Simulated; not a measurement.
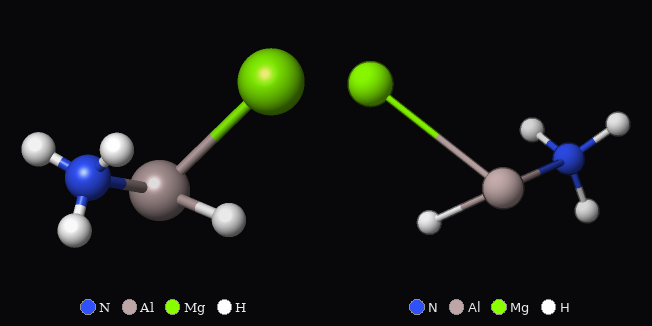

Two views of one molecule.

The computed structure is the end point of a PBE0-D4/def2-TZVP optimisation. No frequency run is at hand to confirm it as a minimum.

Which formula does it have?

Answer. AlH₄MgN, 7 atoms: 1 aluminium, 4 hydrogen, 1 magnesium and 1 nitrogen.

What is the point group of this geometry?

Answer. C1.

Cost: the PBE0-D4/def2-TZVP run behind this (7 atoms in its input) took 20 s of wall time on 2 threads of Arm Neoverse V2. The host was shared, so the time is rough. The program was a development build.
